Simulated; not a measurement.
# SrLuNb3: from a guess to a relaxed structure, part 3 of 3

Aim: relax a trial structure of SrLuNb3 and see where it ends.

DFT PBE, scalar-relativistic, plane waves, PAW.

## Step 4: Spin check on a coarse mesh

Input file input.yaml:

```yaml
crystal:
  lattice:
    - [5.1281457213, 0.0, 0.0]
    - [0.0, 5.1281457213, 0.0]
    - [0.0, 0.0, 5.1281457213]
  atoms:
    - { symbol: Sr, position: [0.0, 0.0, 0.0] }
    - { symbol: Lu, position: [0.5, 0.5, 0.5] }
    - { symbol: Nb, position: [0.5, 0.5, 0.0], spin: 1.0 }
    - { symbol: Nb, position: [0.0, 0.5, 0.5], spin: 1.0 }
    - { symbol: Nb, position: [0.5, 0.0, 0.5], spin: 1.0 }
basis:
  ecutwfc: 420
kpoints:
  mp_grid: { grid: [4, 4, 4] }
hamiltonian:
  xc: pbe
scf:
  occupations: { method: gaussian, width: 0.1 }
  lower_state_search: "off"
output:
  forces: true
  stress: true
  eigenvalues: true
  populations: true
magnetization:
  spin_polarized: true
```

The run is started by

```sh
dft run input.yaml --threads 1 --pin off --max-ram 2048MiB --backend cpu --events-out ev --progress --plain --runs-dir out
```

The log of the run (excerpt; [...] marks lines left out):

```text
[...]
SCF converged after 25 iterations
Magnetization: 0.6261 μB (37.3130 up, 36.6870 down)
Absolute magnetization: 0.6272 μB (∫|ρ↑−ρ↓|, with the PAW one-centre terms)
Spin contamination: 0.0014 ħ² per cell (⟨S²⟩ above its minimum at these occupations)
[...]
        0.000000       0.177696       0.000000
       -0.000000       0.000000       0.177696
  P = ⅓ Tr σ = 0.1777 GPa (1.777 kbar)
--- Band table (eV; the first three rows and the last of 20) ---
[...]
--- Löwdin populations: 5 sites ---
  site symbol       q [e]    m [muB]
     0     Sr      8.6056     0.0009
     1     Lu     25.7885     0.0235
     2     Nb     13.0497     0.1940
     3     Nb     13.0497     0.1940
     4     Nb     13.0497     0.1940
  spilling = 0.006174 (of n_electrons = 74.000000)
```

It took 28 s on 1 thread of Arm Neoverse V1, shared host; peak memory 0.46 GiB.

Site by site:

```csv
atom,moment in the atom's sphere (μB),Löwdin electrons
Sr1,0.02,8.61
Lu2,0.01,25.79
Nb3,0.11,13.05
Nb4,0.11,13.05
Nb5,0.11,13.05
```

The Löwdin counts miss 0.46 of the 74 electrons, which the atomic orbitals do not span, so they are no charges.

The same cell is solved with trial moments on Nb. The largest site moment that stays is 0.11 μB and the cell's total 0.63 μB. The workflow keeps spin only above 0.25 μB on a site, so the next run goes without spin, although a moment survived, so a magnetic state may lie a little lower.

## Step 5: Full relaxation

The end of the coarse run is made exact in the group found at a tolerance of 0.06 Å and reduced to its primitive cell.

Input file input.yaml:

```yaml
crystal:
  lattice:
    - [5.1281457213, 0.0, 0.0]
    - [0.0, 5.1281457213, 0.0]
    - [0.0, 0.0, 5.1281457213]
  atoms:
    - { symbol: Sr, position: [0.0, 0.0, 0.0] }
    - { symbol: Lu, position: [0.5, 0.5, 0.5] }
    - { symbol: Nb, position: [0.5, 0.5, 0.0] }
    - { symbol: Nb, position: [0.0, 0.5, 0.5] }
    - { symbol: Nb, position: [0.5, 0.0, 0.5] }
basis:
  ecutwfc: 420
kpoints:
  mp_grid: { grid: [8, 8, 8] }
hamiltonian:
  xc: pbe
scf:
  occupations: { method: gaussian, width: 0.1 }
output:
  forces: true
  stress: true
  eigenvalues: true
  write_density: true
  write_potential: true
  elf: true
  volumetric_format: npy
relax:
  adjacent_minimum: "off"
  f_tol: 0.01
  max_steps: 80
  cell: { stress_tol: 0.05 }
```

The run is started by

```sh
dft run input.yaml --threads 1 --pin off --max-ram 2048MiB --backend cpu --events-out ev --progress --plain --runs-dir out
```

The log of the run:

```text
Warning: RAYON_NUM_THREADS=1 ignored (pool sized by the plan → 1); use --threads N
[... 10 set-up lines as earlier in the session ...]
Crystal: 5 atoms, lattice volume = 134.859 Å³
Basis set: ecut = 420 eV, 2601 PW (Γ), exchange–correlation on 72×72×72 points (8 copies of the dense FFT grid, shifted against one another)
Bands: 45, of which v1, the nominal top of the filled ones, is band 37 counted from 1 (36 counted from 0)
[... 1 set-up line as earlier in the session ...]
Space group: Pm-3m (ITA 221), of the structure as read, at distance tolerance 5.1e-5 Å
k-points: 35 of 512
[... 10 set-up lines as earlier in the session ...]
SCF iter   1: F=—  HF=-31925.375484 eV  |F-HF|=—  |Δ(HF+E_count)|=         —  Δρ=8.19e-3  dr2=4.90e-2  ethr=1.77e-3  ⟨swp⟩=9.7  Hψ=8209  notcnv=0
preconditioner: auto → Kerker (q_TF=auto, 2.469 Å⁻¹)  [metal: Δε(μ)=0.003 eV  Ē_g=5.558 eV  σ=0.100 eV  W_gap=0.02  n_scr=32 (ndim 8)  ℏωp=20.2 eV  f_vac=0.000  D(μ)=10.73/eV (n_scr^D=122)]
SCF iter   2: F=—  HF=-31925.372305 eV  |F-HF|=—  |Δ(HF+E_count)|=   3.18e-3  Δρ=4.54e-3  dr2=1.70e-2  ethr=6.62e-5  ⟨swp⟩=2.2  Hψ=3182  notcnv=0  defer=3
SCF iter   3: F=—  HF=-31925.373460 eV  |F-HF|=—  |Δ(HF+E_count)|=   1.15e-3  Δρ=1.69e-3  dr2=4.04e-3  ethr=2.30e-5  ⟨swp⟩=2.1  Hψ=2012  notcnv=0  defer=3
SCF iter   4: F=—  HF=-31925.371313 eV  |F-HF|=—  |Δ(HF+E_count)|=   2.15e-3  Δρ=6.87e-4  dr2=8.69e-4  ethr=5.46e-6  ⟨swp⟩=3.0  Hψ=2951  notcnv=0  defer=3
SCF iter   5: F=—  HF=-31925.371220 eV  |F-HF|=—  |Δ(HF+E_count)|=   9.28e-5  Δρ=2.78e-4  dr2=1.59e-4  ethr=1.17e-6  ⟨swp⟩=2.0  Hψ=3024  notcnv=0  defer=4
SCF iter   6: F=—  HF=-31925.371206 eV  |F-HF|=—  |Δ(HF+E_count)|=   1.43e-5  Δρ=1.06e-4  dr2=1.78e-5  ethr=2.14e-7  ⟨swp⟩=2.1  Hψ=2762  notcnv=0  defer=4
SCF iter   7: F=—  HF=-31925.371193 eV  |F-HF|=—  |Δ(HF+E_count)|=   1.27e-5  Δρ=4.26e-5  dr2=2.55e-6  ethr=2.40e-8  ⟨swp⟩=2.2  Hψ=2832  notcnv=0  defer=4
SCF iter   8: F=—  HF=-31925.371193 eV  |F-HF|=—  |Δ(HF+E_count)|=   1.02e-7  Δρ=7.53e-6  dr2=5.83e-8  ethr=1.35e-10  ⟨swp⟩=18.5  Hψ=19513  notcnv=0
SCF iter   9: F=-31925.371193 eV  HF=-31925.371193 eV  |F-HF|=7.12e-9  |Δ(HF+E_count)|=   2.40e-8  Δρ=2.77e-6  dr2=7.79e-9  ethr=7.88e-11  ⟨swp⟩=11.8  Hψ=15067  notcnv=0
SCF 1 converged in 9 iterations: F = -31925.371193 eV  dr2 = 7.79e-9
relax step   1: F+E_penalty+E_count = -31925.37119286 eV  Δ(F+E_penalty+E_count) = +0.000e0 eV  max|allowed force component| = 7.234e-28 eV/Å  Δτ_max = 0.0000 Å  P = -0.338 GPa  Ω = 134.859 Å³  (9 SCF iters, dr2 threshold 1.00e-7 eV, accepted)
Crystal: 5 atoms, lattice volume = 133.891 Å³
[... 2 set-up lines as earlier in the session ...]
iter 1 solved again at ethr=1.27e-6 eV; its pass at ethr=3.10e-3 eV (dr2=9.42e-4 eV) is discarded
SCF iter   1: F=—  HF=-31925.372395 eV  |F-HF|=—  |Δ(HF+E_count)|=         —  Δρ=6.06e-4  dr2=1.04e-3  ethr=1.27e-6  ⟨swp⟩=3.0  Hψ=8743  notcnv=0
preconditioner: auto → Kerker (q_TF=auto, 2.472 Å⁻¹)  [metal: Δε(μ)=0.005 eV  Ē_g=5.663 eV  σ=0.100 eV  W_gap=0.03  n_scr=32 (ndim 8)  ℏωp=20.3 eV  f_vac=0.000  D(μ)=10.73/eV (n_scr^D=122)]
SCF iter   2: F=—  HF=-31925.372196 eV  |F-HF|=—  |Δ(HF+E_count)|=   1.99e-4  Δρ=2.99e-4  dr2=2.67e-4  ethr=1.27e-6  ⟨swp⟩=2.0  Hψ=1848  notcnv=0
SCF iter   3: F=—  HF=-31925.372138 eV  |F-HF|=—  |Δ(HF+E_count)|=   5.82e-5  Δρ=1.10e-4  dr2=1.13e-5  ethr=3.61e-7  ⟨swp⟩=2.0  Hψ=2205  notcnv=0
SCF iter   4: F=—  HF=-31925.372129 eV  |F-HF|=—  |Δ(HF+E_count)|=   8.71e-6  Δρ=5.47e-5  dr2=3.08e-6  ethr=1.53e-8  ⟨swp⟩=3.0  Hψ=3182  notcnv=0
SCF iter   5: F=—  HF=-31925.372128 eV  |F-HF|=—  |Δ(HF+E_count)|=   5.43e-7  Δρ=1.55e-5  dr2=4.92e-7  ethr=4.16e-9  ⟨swp⟩=2.0  Hψ=2853  notcnv=0
SCF iter   6: F=-31925.372128 eV  HF=-31925.372128 eV  |F-HF|=2.38e-8  |Δ(HF+E_count)|=   6.51e-8  Δρ=5.43e-6  dr2=5.45e-8  ethr=3.87e-10  ⟨swp⟩=15.5  Hψ=18251  notcnv=0
SCF 2 converged in 6 iterations: F = -31925.372128 eV  dr2 = 5.45e-8
  Residual-converged pass: ⟨swp⟩=1.0  Hψ=1716  notcnv=0  max |occ|·‖R‖ = 7.1e-9 eV (tolerance 1.0e-8 eV)  dr2=5.45e-8  dr2_onsite=2.96e-8  max |Δocc| = 1.5e-11
relax step   2: F+E_penalty+E_count = -31925.37212834 eV  Δ(F+E_penalty+E_count) = -9.355e-4 eV  max|allowed force component| = 5.448e-29 eV/Å  Δτ_max = 0.0000 Å  P = +0.082 GPa  Ω = 133.891 Å³  energy of the carried Pulay correction = +1.519e-4 eV  (6 SCF iters, dr2 threshold 2.86e-7 eV, accepted)
Crystal: 5 atoms, lattice volume = 134.078 Å³
iter 1 solved again at ethr=4.60e-8 eV; its pass at ethr=3.10e-3 eV (dr2=3.41e-5 eV) is discarded
SCF iter   1: F=—  HF=-31925.372170 eV  |F-HF|=—  |Δ(HF+E_count)|=         —  Δρ=1.16e-4  dr2=3.76e-5  ethr=4.60e-8  ⟨swp⟩=3.0  Hψ=8632  notcnv=0
preconditioner: auto → Kerker (q_TF=auto, 2.471 Å⁻¹)  [metal: Δε(μ)=0.014 eV  Ē_g=5.654 eV  σ=0.100 eV  W_gap=0.08  n_scr=32 (ndim 8)  ℏωp=20.3 eV  f_vac=0.000  D(μ)=10.72/eV (n_scr^D=122)]
SCF iter   2: F=—  HF=-31925.372147 eV  |F-HF|=—  |Δ(HF+E_count)|=   2.27e-5  Δρ=5.68e-5  dr2=9.80e-6  ethr=4.60e-8  ⟨swp⟩=2.1  Hψ=1910  notcnv=0
SCF iter   3: F=—  HF=-31925.372146 eV  |F-HF|=—  |Δ(HF+E_count)|=   4.84e-7  Δρ=2.24e-5  dr2=4.42e-7  ethr=1.32e-8  ⟨swp⟩=2.0  Hψ=2191  notcnv=0
SCF iter   4: F=—  HF=-31925.372146 eV  |F-HF|=—  |Δ(HF+E_count)|=   4.25e-7  Δρ=1.04e-5  dr2=1.09e-7  ethr=5.97e-10  ⟨swp⟩=3.0  Hψ=3175  notcnv=0
SCF iter   5: F=—  HF=-31925.372146 eV  |F-HF|=—  |Δ(HF+E_count)|=   1.75e-8  Δρ=2.93e-6  dr2=1.67e-8  ethr=1.47e-10  ⟨swp⟩=2.0  Hψ=2881  notcnv=0
SCF iter   6: F=-31925.372146 eV  HF=-31925.372146 eV  |F-HF|=7.68e-10  |Δ(HF+E_count)|=   1.64e-9  Δρ=9.58e-7  dr2=1.37e-9  ethr=2.25e-11  ⟨swp⟩=12.4  Hψ=13846  notcnv=0
SCF 3 converged in 6 iterations: F = -31925.372146 eV  dr2 = 1.37e-9
relax step   3: F+E_penalty+E_count = -31925.37214591 eV  Δ(F+E_penalty+E_count) = -1.757e-5 eV  max|allowed force component| = 6.037e-29 eV/Å  Δτ_max = 0.0000 Å  P = -0.001 GPa  Ω = 134.078 Å³  energy of the carried Pulay correction = +1.225e-4 eV  (6 SCF iters, dr2 threshold 1.66e-8 eV, accepted)
Initial wavefunctions: pseudopotential atomic-orbital guess (no wavefunctions were taken with the density)
iter 1 solved again at ethr=2.18e-7 eV; its pass at ethr=3.10e-3 eV (dr2=1.62e-4 eV) is discarded
SCF iter   1: F=—  HF=-31925.372029 eV  |F-HF|=—  |Δ(HF+E_count)|=         —  Δρ=7.86e-6  dr2=1.65e-8  ethr=2.18e-7  ⟨swp⟩=5.0  Hψ=14209  notcnv=0
eigensolver tolerance schedule: the retry pair's looser diagonalisation over-reported the residual by 9819.61 of it (diagonalisation noise at 2.24 of the residual, at the tolerance the schedule requests for it); recorded, not acted on — ethr = c·dr2/N_el stays at c = 1.0e-1
preconditioner: auto → Kerker (q_TF=auto, 2.471 Å⁻¹)  [metal: Δε(μ)=0.014 eV  Ē_g=5.655 eV  σ=0.100 eV  W_gap=0.08  n_scr=32 (ndim 8)  ℏωp=20.3 eV  f_vac=0.000  D(μ)=10.73/eV (n_scr^D=122)]
SCF iter   2: F=—  HF=-31925.372015 eV  |F-HF|=—  |Δ(HF+E_count)|=   1.40e-5  Δρ=4.37e-6  dr2=5.83e-9  ethr=2.22e-11  ⟨swp⟩=5.1  Hψ=6427  notcnv=0
SCF iter   3: F=—  HF=-31925.372015 eV  |F-HF|=—  |Δ(HF+E_count)|=   1.60e-9  Δρ=2.54e-6  dr2=1.41e-9  ethr=7.87e-12  ⟨swp⟩=2.6  Hψ=2740  notcnv=0
SCF iter   4: F=—  HF=-31925.372015 eV  |F-HF|=—  |Δ(HF+E_count)|=   1.69e-9  Δρ=6.26e-7  dr2=1.66e-10  ethr=1.91e-12  ⟨swp⟩=2.0  Hψ=2838  notcnv=0
iter 5 did not close the SCF: its close was put off for the readings that it lacked (scf_convergence_deferred on its scf_iter line)
SCF iter   5: F=-31925.372015 eV  HF=-31925.372015 eV  |F-HF|=1.09e-11  |Δ(HF+E_count)|=  1.35e-10  Δρ=1.62e-7  dr2=3.41e-11  ethr=1.00e-12  ⟨swp⟩=1.1  Hψ=1579  notcnv=0
SCF iter   6: F=-31925.372015 eV  HF=-31925.372015 eV  |F-HF|=7.28e-12  |Δ(HF+E_count)|=  3.64e-12  Δρ=3.76e-8  dr2=2.02e-12  ethr=1.00e-12  ⟨swp⟩=9.8  Hψ=12253  notcnv=0
SCF 4 converged in 6 iterations: F = -31925.372015 eV  dr2 = 2.02e-12
relax step   4: F+E_penalty+E_count = -31925.37201535 eV  Δ(F+E_penalty+E_count) = +1.306e-4 eV  max|allowed force component| = 1.853e-28 eV/Å  Δτ_max = 0.0000 Å  P = -0.001 GPa  Ω = 134.078 Å³  stress off target by 8.60e-4 GPa  SCF on the basis re-selected at this cell (its energy is not comparable with the rows above)  (6 SCF iters)
basis re-selected at this cell: Δ(F+E_penalty+E_count) = +1.306e-4 eV, ΔP = -0.000 GPa vs the last step (what re-selecting the basis moved, of the pressure what is left beyond the Pulay correction that the steps carried, after the strain that the cell walked since its last selection, with what the two solves' SCF thresholds leave and, on support functions, any second-order correction that the steps lacked; it is no measure of the basis error at this ecutwfc). This SCF's stress stands 8.60e-4 GPa from its target on what of the cell is left free (relax.cell.stress_tol is 5.00e-2 GPa) and its largest allowed force component is 1.85e-28 eV/Å (relax.f_tol is 1.00e-2 eV/Å): within both
SCF converged after 6 iterations
Free energy (F): -31925.372015 eV
Harris-Foulkes:  -31925.372015 eV  (|F-HF|=7.28e-12)
Internal energy: -31925.318378 eV  (E = F + TS)
E sigma→0 (E₀):  -31925.345197 eV
Entropy (-TS):   -0.053637 eV (-10.727 meV/atom)
Fermi energy:    11.597734 eV
--- Per-component energies (eV) ---
  E_band       = -540.892402
  E_kinetic    = 1851.962197
  E_local      = -12534.800702  (includes V_loc(G=0)·N_el)
  E_nonlocal   = 1143.013319
  E_hartree    = 5035.649938
  E_xc         = -914.861083
  E_vxc        = -1054.959006  (∫ρ·V_xc dr)
  E_paw        = -19291.821015  (= ΣΔE_a)
  E_vpaw       = -17.408144  (= ΣTr[D̂ρ^β])
  E_aug_tail   = 0.000054  (compensation charges beyond the density's cutoff)
  E_ewald      = -7214.461087
  E_smearing   = -0.053637  (= −TS)
  E_closure    = -0.000000  (closes the sum)
  Σ components = -31925.372015   (vs F -31925.372015, Δ=0.00e0)
--- Forces (eV/Å), atoms counted from 1 ---
  atom   1  Sr     0.00000000     0.00000000    -0.00000000
  atom   2  Lu     0.00000000    -0.00000000     0.00000000
  atom   3  Nb    -0.00000000    -0.00000000    -0.00000000
  atom   4  Nb     0.00000000     0.00000000    -0.00000000
  atom   5  Nb     0.00000000     0.00000000    -0.00000000
  max |Σ_I F_I| component: 2.51e-28 eV/Å
--- Stress (GPa, compression-positive) ---
       -0.000860       0.000000       0.000000
        0.000000      -0.000860       0.000000
        0.000000       0.000000      -0.000860
  P = ⅓ Tr σ = -0.0009 GPa (-0.009 kbar)
--- Band table (eV; the first three rows and the last of 35) ---
  k-point 0: bands = ["-43.5152", "-43.3247", "-43.3247", "-42.8539", "-23.0340", "-19.6905", "-19.6905", "-19.6905", "-19.4001", "-19.4001", "-19.4001", "-19.3869", "-19.3869", "-19.3869", "-13.6044", "-13.6044", "-13.6044", "-5.0805", "-5.0805", "-5.0805", "6.9512", "7.8390", "7.8390", "7.8390", "7.8521", "7.8521", "7.8521", "7.8834", "8.9607", "8.9607", "8.9607", "9.7974", "9.7974", "9.9152", "10.4090", "10.4090", "12.1213", "12.1213", "12.1213", "13.7890", "13.7890", "13.7890", "13.8988", "13.9360", "13.9360"]
  k-point 1: bands = ["-43.5087", "-43.3254", "-43.3247", "-42.8606", "-23.0340", "-19.6881", "-19.6881", "-19.6587", "-19.4009", "-19.4009", "-19.4002", "-19.3882", "-19.3882", "-19.3877", "-13.6631", "-13.6056", "-13.6056", "-5.0847", "-5.0809", "-5.0809", "7.0790", "7.8214", "7.8323", "7.8323", "7.8480", "7.8480", "7.8507", "7.8824", "8.9878", "9.0656", "9.0656", "9.8085", "9.8738", "10.0243", "10.4346", "10.5558", "12.0575", "12.1609", "12.1609", "13.1670", "13.1670", "13.3441", "13.7801", "13.9363", "14.4207"]
  k-point 2: bands = ["-43.4922", "-43.3275", "-43.3247", "-42.8772", "-23.0341", "-19.6820", "-19.6820", "-19.5784", "-19.4037", "-19.4037", "-19.4006", "-19.3909", "-19.3909", "-19.3909", "-13.8063", "-13.6087", "-13.6087", "-5.0947", "-5.0819", "-5.0819", "7.4299", "7.7873", "7.8130", "7.8130", "7.8459", "7.8459", "7.8475", "7.8798", "9.0569", "9.3515", "9.3515", "9.6894", "10.0505", "10.2686", "10.5426", "11.0818", "11.9022", "12.2356", "12.2356", "12.4837", "12.4837", "12.6779", "13.4243", "13.9370", "14.6827"]
  k-point 34: bands = ["-43.3317", "-43.3317", "-43.3317", "-43.0419", "-23.0329", "-19.4784", "-19.4616", "-19.4616", "-19.4616", "-19.4037", "-19.4037", "-19.3595", "-19.3595", "-19.3595", "-14.0335", "-14.0335", "-14.0335", "-5.0952", "-5.0952", "-5.0952", "7.7112", "7.7112", "7.7112", "7.7826", "7.7826", "7.7826", "7.8538", "9.7413", "9.7413", "9.7413", "10.0705", "11.6014", "11.6014", "11.6014", "11.6297", "11.6297", "11.6297", "11.9933", "12.6377", "12.6377", "12.6377", "12.6786", "12.6786", "13.7874", "13.7874"]
--- Relaxed structure (3 steps of the walk, 3 accepted, 1 SCFs on fresh bases) ---
  F+E_penalty+E_count = -31925.37201535 eV   max|allowed force component| = 1.853e-28 eV/Å   (the final SCF, on the basis selected at the relaxed cell)
  cell:  # Å, volume = 134.0781 Å³
    - [5.118223964886242, -6.379642940782719e-34, -2.0864241064195054e-34]
    - [-6.379642940782719e-34, 5.118223964886242, 0.0]
    - [-2.246918268451775e-34, 1.6049416203226962e-35, 5.118223964886242]
  atoms:
    - { symbol: Sr, position: [-1.2518689663910082e-36, -1.126682069359781e-35, 1.2518689659310224e-36] }
    - { symbol: Lu, position: [0.49999999999999994, 0.49999999999999994, 0.49999999999999994] }
    - { symbol: Nb, position: [0.49999999999999994, 0.49999999999999994, -1.2831656900958077e-35] }
    - { symbol: Nb, position: [7.386026898921987e-35, 0.49999999999999994, 0.49999999999999994] }
    - { symbol: Nb, position: [0.49999999999999994, -2.2220674145465777e-35, 0.49999999999999994] }
```

It took 77 s on 1 thread of Arm Neoverse V1, shared host; peak memory 0.51 GiB.

The steps of the relaxation:

| step | E - E(step 1) (eV/cell) | largest force component (eV/Å) | pressure (GPa) | volume (Å³) |
| --- | --- | --- | --- | --- |
| 1 | 0.0000 | 0.0000 | -0.34 | 134.86 |
| 2 | -0.0009 | 0.0000 | 0.08 | 133.89 |
| 3 | -0.0010 | 0.0000 | 0.00 | 134.08 |
| 4 | -0.0008 | 0.0000 | 0.00 | 134.08 |

Step 1 is the start. Step 4 repeats the geometry before it on a plane-wave basis chosen anew for that cell, so its energy need not be comparable with the rows above.

|  | before | after | change |
| --- | --- | --- | --- |
| a (Å) | 5.128 | 5.118 | -0.2 % |
| b (Å) | 5.128 | 5.118 | -0.2 % |
| c (Å) | 5.128 | 5.118 | -0.2 % |
| volume (Å³/atom) | 26.97 | 26.82 | -0.6 % |
| shortest distance (Å) | 2.564 | 2.559 | -0.2 % |
| space group (0.01 Å) | Pm-3m | Pm-3m | same |

The run keeps the 48 symmetry operations of the start, so it could not have lowered the symmetry.

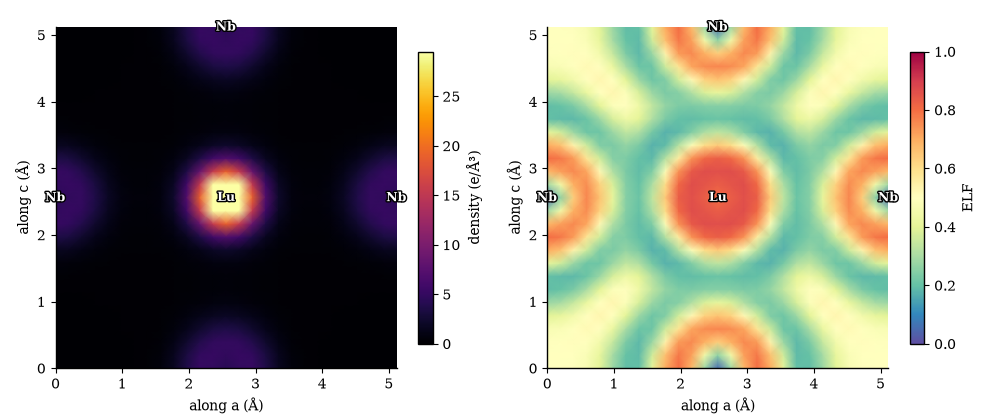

Density (left) and ELF (right) in a lattice plane of the grid's cell (edges 5.12 and 5.12 Å, at 0.500 of the third edge), which holds Lu and Nb. Only atoms in the plane are labelled; the density scale stops at 29.53 e/Å³. Both are smooth fields of the valence electrons: close to the nuclei they are not physical.

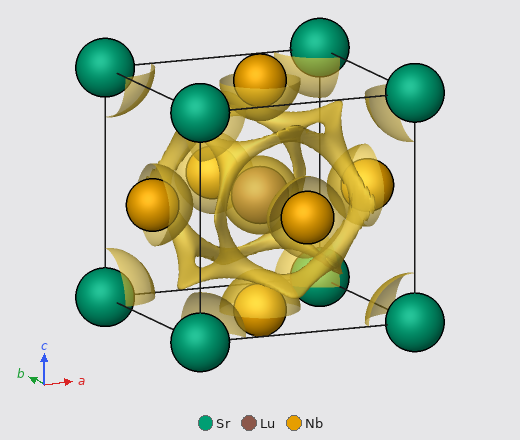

Surface of ELF = 0.52, drawn in one cell.

The highest ELF values outside the cores: 0.58 between the atoms, 2.0 Å from Lu.

## Step 6: Summary of results

This closing draws on all 3 parts. Changes of volume or cell count from the first structure of part 1.

| quantity | value |
| --- | --- |
| symmetry at the end (tolerance 0.05 Å) | space group Pm-3m (No. 221) |
| conventional cell | a = 5.118 Å, b = 5.118 Å, c = 5.118 Å, α = 90.00°, β = 90.00°, γ = 90.00° |
| volume | 26.82 Å³/atom |
| energy over the elements | +1.63 eV/atom |
| gap on the mesh | none (metal) |

The space group Pm-3m (No. 221) is kept, and the volume per atom grows by 58.2 % from the first guess. With a positive formation energy it can't be a ground state. No finished test with a distortion of lower symmetry is shown, so the end may be a saddle point. The runs treat Lu without spin-orbit coupling. Other magnetic orders were not searched.
